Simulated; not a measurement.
# LaCuB in the AlB2 type: phonon-mediated transition temperature, part 3 of 3

What Tc do the phonons of LaCuB in the AlB2 type give, and how does it depend on μ*? The cell shown first is a relaxed one, from steps not shown here.

DFT PBE, scalar-relativistic, plane waves, PAW.

So far, log mean phonon energy ħω_log (meV): step 2 (coupling and resistivity: q 3×3×2, k 6×6×6, scattering …) 16.4; step 3 (scattering mesh 18×18×12) 16.5.

The structure was built from a prototype and need not be the compound's stable phase.

**4. Resistivity: q 3×3×2, k 9×9×6, scattering 12×12×12**

The next rung changes the k mesh of the density and its response; the scattering mesh, which samples the Fermi surface.

File input.yaml:

```yaml
crystal:
  lattice:
    - [3.7893694061, 0.0, 0.0]
    - [-1.8946847031, 3.28169017, 0.0]
    - [0.0, 0.0, 4.2490314131]
  atoms:
    - { symbol: La, position: [0.0, 0.0, 0.0] }
    - { symbol: B, position: [0.3333333333, 0.6666666667, 0.5] }
    - { symbol: Cu, position: [0.6666666667, 0.3333333333, 0.5] }
kpoints:
  mp_grid: { grid: [9, 9, 6] }
hamiltonian:
  xc: pbe
scf:
  occupations: { method: methfessel_paxton, width: 0.2 }
output:
  eigenvalues: true
phonons:
  method: dfpt
  qmesh: [3, 3, 2]
  temperatures: { t_max: 1000, t_step: 50 }
  qpath:
    path:
      - [[0.0, 0.0, 0.0], [0.5, 0.0, 0.0], [0.33333333, 0.33333333, 0.0], [0.0, 0.0, 0.0], [0.0, 0.0, 0.5], [0.5, 0.0, 0.5], [0.33333333, 0.33333333, 0.5], [0.0, 0.0, 0.5]]
      - [[0.5, 0.0, 0.5], [0.5, 0.0, 0.0]]
      - [[0.33333333, 0.33333333, 0.5], [0.33333333, 0.33333333, 0.0]]
    npoints: 10
  electrical_resistivity:
    mesh: [12, 12, 12]
    temperatures: [20.0, 50.0, 77.0, 100.0, 150.0, 200.0, 300.0, 400.0, 600.0, 800.0]
  superconductivity: { mesh: [12, 12, 12] }
```

Started as:

```bash
$ dft run input.yaml --threads 4 --pin off --max-ram 10240MiB --backend cpu --events-out ev --progress --plain --runs-dir out
```

Numbers of over 12 decimals in the logs are rounded to 6 here.

What it wrote:

```text
[...]
Crystal: 3 atoms, lattice volume = 52.839 Å³
Basis set: ecut = 420 eV, 1011 PW (Γ), exchange–correlation on 54×54×60 points (8 copies of the dense FFT grid, shifted against one another)
Bands: 21, of which v1, the nominal top of the filled ones, is band 17 counted from 1 (16 counted from 0)
Symmetry: 12 space group operations
k-points: 48 of 486 (time reversal used)
[...]
SCF iter   1: F=—  HF=-13031.196119 eV  |F-HF|=—  |Δ(HF+E_count)|=         —  Δρ=5.08e-3  dr2=2.07e-2  ethr=1.77e-3  ⟨swp⟩=4.1  Hψ=3887  notcnv=0
[...]
SCF iter  11: F=-13031.192470 eV  HF=-13031.192470 eV  |F-HF|=1.82e-12  |Δ(HF+E_count)|=  1.09e-11  S|Δr|=    0.00e0  Δρ=1.03e-7  dr2=5.49e-12  ethr=1.00e-12  ⟨swp⟩=7.1  Hψ=4673  notcnv=0
SCF 1 converged in 11 iterations: F = -13031.192470 eV  dr2 = 5.49e-12
[...]
SCF iter   1: F=—  HF=-13031.196119 eV  |F-HF|=—  |Δ(HF+E_count)|=         —  Δρ=5.08e-3  dr2=2.07e-2  ethr=1.77e-3  ⟨swp⟩=4.1  Hψ=3887  notcnv=0
[...]
SCF iter  11: F=-13031.192470 eV  HF=-13031.192470 eV  |F-HF|=3.64e-12  |Δ(HF+E_count)|=  1.09e-11  S|Δr|=    0.00e0  Δρ=1.04e-7  dr2=5.55e-12  ethr=1.00e-12  ⟨swp⟩=3.7  Hψ=2161  notcnv=0
SCF 2 converged in 11 iterations: F = -13031.192470 eV  dr2 = 5.55e-12
[...]
SCF converged after 11 iterations
[...]
Free energy (F): -13031.192470 eV
[...]
Internal energy: -13031.194098 eV  (E = F + TS)
E sigma→0 (E₀):  -13031.192877 eV
Entropy (-TS):   0.001628 eV (0.543 meV/atom)
Fermi energy:    12.610048 eV
[...]
--- Band table (eV; the first three rows and the last of 48) ---
  k-point 0: bands = [... 13 lower, 9.3211, 12.7412, 12.8368, 13.1975, 13.1975, 14.3829, 15.2380, 15.2380]
  k-point 1: bands = [... 13 lower, 9.3209, 11.6772, 13.3662, 13.3662, 13.6405, 14.3684, 15.2111, 15.2111]
  k-point 2: bands = [... 13 lower, 9.3023, 10.4078, 13.8078, 13.8078, 14.2518, 14.5589, 15.0991, 15.0991]
  k-point 47: bands = [... 13 lower, 9.3681, 9.9247, 11.8863, 12.3838, 13.2431, 14.8783, 15.2531, 15.2707]
[...]
ASR residual: 5.002e-5 → 0.000e0 eV/Å²; symmetrization residual: 2.362e-7 eV/Å²
  ASR residual per site (eV/Å²): 1.23e-5 1.62e-5 5.00e-5
  Γ frequencies (cm⁻¹): 0.00 0.00 0.00 100.66 113.91 113.91 176.95 347.46 347.46
--- Phonons (arbitrary-q DFPT): 6 irreducible q on the 3×3×2 mesh ---
[...]
interpolated dispersion: 93 rows × 9 modes
[...]
--- Electrical resistivity: potentials and phonons of a 3×3×2 supercell ---
[...]
at the Fermi level of each mesh (of a tensor a third of its trace):
[...]
12×12×12                     0.8581              4.1228    0.6136    0.6284          16.262
          6×6×6                     0.9506              4.0086    0.6770    0.6932          15.681
          3×3×3                     1.0481              3.3460    0.7352    0.7160          15.822
  resistivity on the deck's mesh, µΩ·cm:
[...]
20.00     2.6286e-1              no     1.1346e-1     1.1346e-1     5.6164e-1       3.8836e-1         3.0236e-1
     50.00      3.5006e0              no      1.7437e0      1.7437e0      7.0145e0        3.9473e0          3.5859e0
     77.00      8.1429e0              no      4.2093e0      4.2093e0      1.6010e1        8.7883e0          8.2067e0
    100.00      1.2805e1              no      6.7493e0      6.7493e0      2.4915e1        1.3615e1          1.2830e1
    150.00      2.4050e1              no      1.3034e1      1.3034e1      4.6082e1        2.5209e1          2.3986e1
    200.00      3.5661e1              no      1.9670e1      1.9670e1      6.7644e1        3.7274e1          3.5525e1
    300.00      5.8328e1              no      3.2917e1      3.2917e1      1.0915e2        6.1320e1          5.8085e1
    400.00      8.0061e1              no      4.6009e1      4.6009e1      1.4816e2        8.4716e1          7.9752e1
    600.00      1.2118e2              no      7.2186e1      7.2186e1      2.1917e2        1.2894e2          1.2080e2
    800.00      1.5981e2              no      9.8844e1      9.8844e1      2.8175e2        1.7022e2          1.5944e2
[...]
vibrations of 18 cells: unjudged by the run; compare a larger repeat
[...]
--- Superconductivity: potentials and phonons of a 3×3×2 supercell ---
           mesh         λ    ħω_log (meV)  μ* declared at (meV)
       12×12×12    0.6136          16.262               24.569
          6×6×6    0.6770          15.681               23.874
          3×3×3    0.7352          15.822               23.429
  λ by the species' shares of the modes' patterns: La 0.2466, B 0.2301, Cu 0.1369
[...]
0.08      5.599         5.814         5.085         5.109         5.179         5.200          5.204
      0.10      4.613         4.773         4.032         4.044         4.120         4.139          4.133
      0.12      3.711         3.828         3.125         3.142         3.206         3.238          3.220
      0.13      3.294         3.393         2.725         2.749         2.802         2.843          2.820
      0.14      2.902         2.985         2.360         2.392         2.433         2.484          2.456
      0.16      2.191         2.249         1.730         1.780         1.795         1.865          1.828
      0.20      1.089         1.114         0.833         0.909         0.880         0.975          0.929
[...]
vibrations of 18 cells: unjudged by the run; compare a larger repeat
[...]
```

Wall time 5.1 min (4 threads of Intel Xeon 6975P-C (Granite Rapids), shared host); peak memory 5.4 GiB.

Numbers from this step:

| Quantity | Value |
| --- | --- |
| zero point energy | 0.1021 eV/cell |
| highest frequency, solved or plainly interpolated | 409.4 cm⁻¹ |
| Debye temperature (second moment) | 395 K |
| resistivity at 300 K | 58.33 μΩ cm, mean of the axes |
| coupling constant λ | 0.6136 |
| density of states at the Fermi level | 0.8581 states/eV a spin and cell |
| log mean phonon energy ħω_log | 16.26 meV |
| transport coupling constant λ_tr | 0.6364, 0.6364, 0.6124 (xx, yy, zz) |
| Drude plasma energy | 4.729, 4.729, 2.502 eV (xx, yy, zz) |
| resistivity times mean free path | 11.48, 11.48, 29.33 × 10⁻¹⁶ Ω m² (xx, yy, zz) |
| second-moment phonon energy ħω₂ | 24.57 meV |

Transition temperatures:

```
  μ*  McMillan Tc (K)  Allen–Dynes Tc (K)  isotropic Fermi-surface Tc (K)  isotropic full bandwidth Tc (K)  anisotropic Fermi-surface Tc (K)  anisotropic full bandwidth Tc (K)  anisotropic narrow window Tc (K)
0.08              5.6                5.81                            5.09                             5.11                              5.18                                5.2                               5.2
 0.1             4.61                4.77                            4.03                             4.04                              4.12                               4.14                              4.13
0.12             3.71                3.83                            3.12                             3.14                              3.21                               3.24                              3.22
0.13             3.29                3.39                            2.73                             2.75                               2.8                               2.84                              2.82
0.14              2.9                2.98                            2.36                             2.39                              2.43                               2.48                              2.46
0.16             2.19                2.25                            1.73                             1.78                               1.8                               1.87                              1.83
 0.2             1.09                1.11                           0.833                            0.909                              0.88                              0.975                             0.929
```

The Eliashberg function α²F has structure finer than the step of the table below, so its rows give means over 2.5 meV, whole bins alone (the curve runs from 0.198 to 50.4 meV). Peaks (meV: height): α²F 8.10: 0.356, 12.84: 0.207, 20.74: 0.361, 25.48: 0.348, 42.08: 0.899; α²F tr 8.10: 0.363, 12.84: 0.235, 17.58: 0.258, 20.74: 0.426, 25.48: 0.333, 42.08: 1.18.

Eliashberg function α²F against phonon energy; means over each step:

```
phonon energy (meV)      α²F   α²F tr
                2.5  0.00635  0.00329
                5.0   0.0277   0.0209
                7.5    0.189    0.196
               10.0    0.111    0.105
               12.5    0.143    0.158
               15.0   0.0672   0.0621
               17.5    0.130    0.154
               20.0    0.179    0.195
               22.5   0.0397   0.0405
               25.0    0.194    0.178
               27.5    0.161    0.155
               30.0    0.149    0.127
               32.5   0.0868   0.0633
               35.0   0.0394   0.0263
               37.5   0.0201   0.0113
               40.0   0.0569   0.0522
               42.5    0.552    0.667
               45.0    0.231    0.272
               47.5    0.133    0.209
```

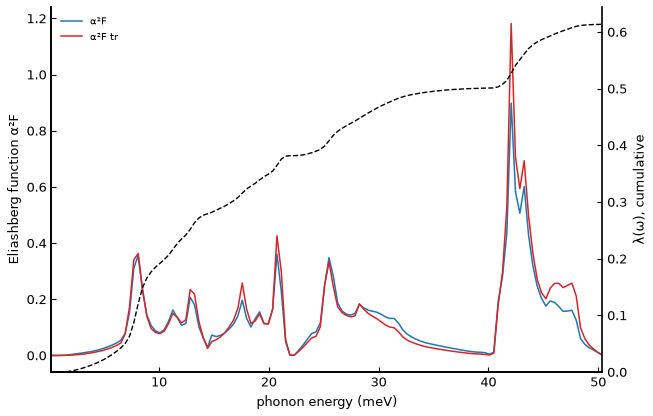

Eliashberg function α²F, plotted against phonon energy. The dashed line is the running λ.

The Eliashberg function α²F has structure finer than the step of the table below, so its rows give means over 2.5 meV, whole bins alone (the curve runs from 0.198 to 50.4 meV). Peaks (meV: height): α²F 8.10: 0.356, 20.74: 0.361, 25.48: 0.348, 42.08: 0.899; La 8.10: 0.294, 11.26: 0.145, 12.84: 0.175, 20.74: 0.0668; B 25.48: 0.336, 42.08: 0.88; Cu 8.10: 0.0603, 17.58: 0.164, 19.16: 0.130, 20.74: 0.290.

The Eliashberg function α²F by phonon energy; means over each step:

```
phonon energy (meV)      α²F       La        B       Cu
                2.5  0.00635  0.00430   2.8e-4  0.00177
                5.0   0.0277   0.0201  0.00105  0.00653
                7.5    0.189    0.154  0.00180   0.0338
               10.0    0.111   0.0995   5.7e-4   0.0111
               12.5    0.143    0.123   8.6e-4   0.0188
               15.0   0.0672   0.0216  0.00363   0.0419
               17.5    0.130   0.0162  0.00851    0.106
               20.0    0.179   0.0297  0.00470    0.144
               22.5   0.0397  0.00404   0.0157   0.0199
               25.0    0.194  0.00102    0.183   0.0101
               27.5    0.161  0.00103    0.155  0.00503
               30.0    0.149   6.6e-4    0.145  0.00343
               32.5   0.0868   1.4e-4   0.0849  0.00178
               35.0   0.0394   5.6e-7   0.0386   7.5e-4
               37.5   0.0201        0   0.0198   3.5e-4
               40.0   0.0569   3.2e-4   0.0545  0.00209
               42.5    0.552  0.00236    0.532   0.0169
               45.0    0.231   9.1e-4    0.220   0.0102
               47.5    0.133   4.9e-4    0.127  0.00524
```

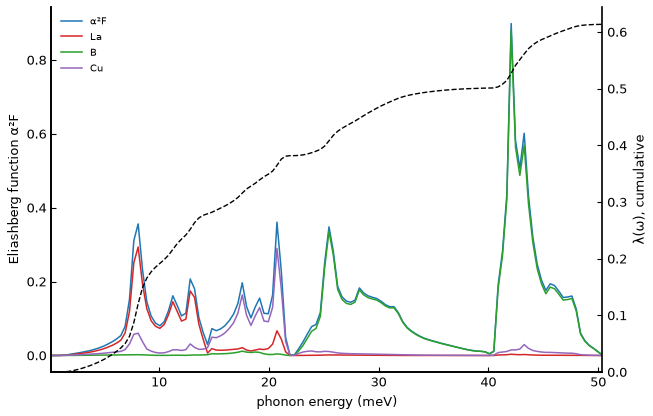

Eliashberg function α²F against phonon energy. The dashed line is the running λ.

Anisotropic full-bandwidth solution, weighted at the Fermi level. Gaps:

```
 mu*  T (K)  mean gap (meV)  5 % (meV)  95 % (meV)  mean Z
 0.1   1.03           0.638      0.582       0.704    1.65
 0.1   2.07           0.611      0.558       0.675    1.65
 0.1    3.1           0.496      0.453       0.549    1.65
 0.1   3.73           0.337      0.308       0.373    1.66
0.13  0.711           0.434      0.392       0.484    1.65
0.13   1.42           0.415      0.375       0.464    1.65
0.13   2.13           0.337      0.304       0.376    1.66
0.13   2.56           0.229      0.207       0.256    1.66
0.16  0.466           0.282      0.251       0.319    1.66
0.16  0.933            0.27       0.24       0.305    1.66
0.16    1.4           0.219      0.195       0.248    1.66
0.16   1.68           0.148      0.132       0.168    1.66
```

Table of dTc/da2F by phonon energy:

```
phonon energy (meV)  dTc/da2F (K/meV)
                2.5              5.23
                5.0              4.39
                7.5              3.64
               10.0              3.08
               12.5              2.67
               15.0              2.35
               17.5              2.09
               20.0              1.88
               22.5              1.70
               25.0              1.54
               27.5              1.42
               30.0              1.31
               32.5              1.21
               35.0              1.13
               37.5              1.06
               40.0             0.985
               42.5             0.924
               45.0             0.870
               47.5             0.821
               50.0             0.777
```

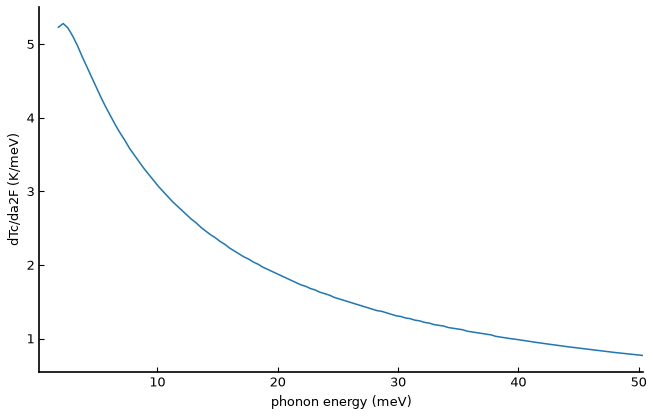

dTc/da2F, plotted against phonon energy.

Table of share of the Fermi-level states by lambda of a state:

```
lambda of a state  share of the Fermi-level states
            0.411                                0
            0.429                                0
            0.447                                0
            0.465                                0
            0.483                           4.0e-4
            0.500                           1.0e-4
            0.518                           0.0077
            0.536                           0.0235
            0.554                            0.116
            0.571                           0.0788
            0.589                            0.163
            0.607                            0.123
            0.625                            0.157
            0.643                            0.172
            0.660                           0.0701
            0.678                           0.0564
            0.696                           0.0119
            0.714                           5.0e-4
            0.731                           0.0124
            0.749                                0
            0.767                                0
            0.785                                0
            0.802                                0
            0.820                           0.0067
```

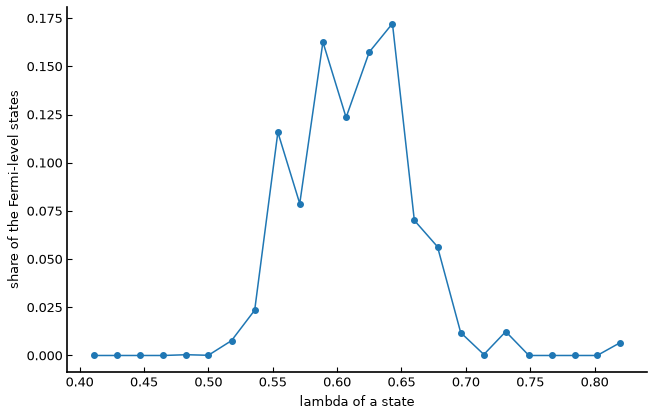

Share of the Fermi-level states against lambda of a state.

**5. Outcome**

| Quantity | Value |
| --- | --- |
| meshes | q 3×3×2, k 9×9×6, scattering 12×12×12 |
| coupling constant λ | 0.614 |
| log mean phonon energy ħω_log | 16.3 meV |
| Allen–Dynes Tc at μ* = 0.1 | 4.77 K |
| Allen–Dynes Tc at μ* = 0.13 | 3.39 K |
| anisotropic Eliashberg Tc at μ* = 0.1 | 4.14 K |
| anisotropic Eliashberg Tc at μ* = 0.13 | 2.84 K |

What this shows: In the last run (PBE, q 3×3×2, k 9×9×6, scattering 12×12×12), with λ = 0.61 and ħω_log = 16.3 meV, Tc at μ* = 0.13 is 3.3 K by McMillan's formula, 3.4 K by Allen and Dynes's and 2.8 K by the anisotropic Eliashberg equations. Raising μ* from 0.10 to 0.16 lowers the Allen–Dynes value from 4.8 to 2.2 K. The mean gap at a quarter of Tc gives 2Δ/k_B Tc = 3.55, against 3.53 in weak-coupling theory. By the run's own test λ is not converged in the fine mesh: it moves by 10 % between the two finest, and by up to 15 % in the other runs. The run's transport test calls it not converged in the mesh; ρ(300 K) moves by 28 % in the component that moves most. Over the runs, λ takes the values 0.621, 0.647 and 0.614, in the order shown. The structure is a hand-built model. The compound is a prototype filled by a generator; whether it can be made, and whether it orders so, was not tested. μ* is a typed number, phonons are harmonic, and spin fluctuations are left out; at μ* = 0.13 McMillan's formula turns 1 % in λ into about 3.6 % in Tc.

[Logs are printed without paths, hosts, clocks, repeated set-up lines and the standing remarks that a program may print on its own settings, such as how far it seeks lower states.]

[Hosts, paths, dates, database ids (printed as entryN), source tags and the programs' standing remarks are cut or masked in the printed files.]
